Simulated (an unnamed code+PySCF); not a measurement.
```xyz
6
charge 1, multiplicity 2
C     0.0000    0.0000    0.6632
C     0.0000    0.0000   -0.6632
F     0.0000    1.1127    1.3857
F     0.0000   -1.1127    1.3857
F     0.0000    1.1127   -1.3857
F     0.0000   -1.1127   -1.3857
```

Geometry: a fixed input geometry, not necessarily a minimum.

What structure does this define?

The species is C₂F₄⁺. It is an open-shell species. All atoms lie on one plane. Coordination: 2 C trigonal planar.

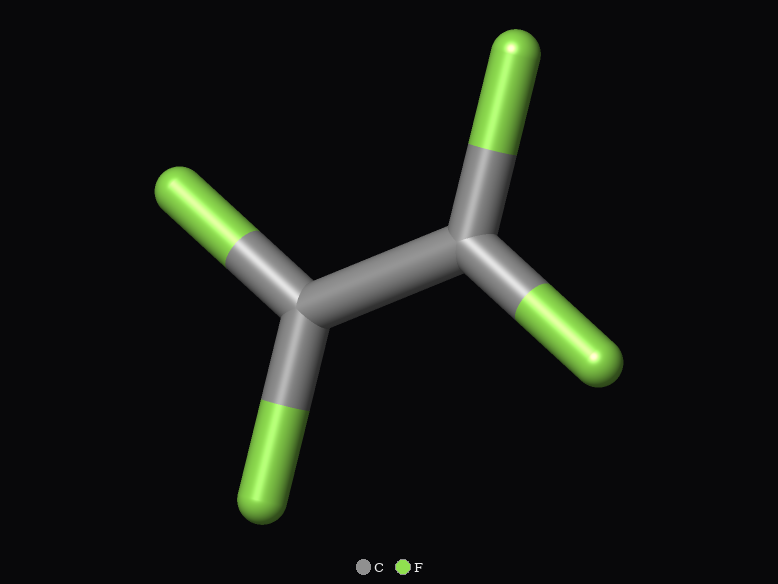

Source: calculation with the unnamed code+PySCF.
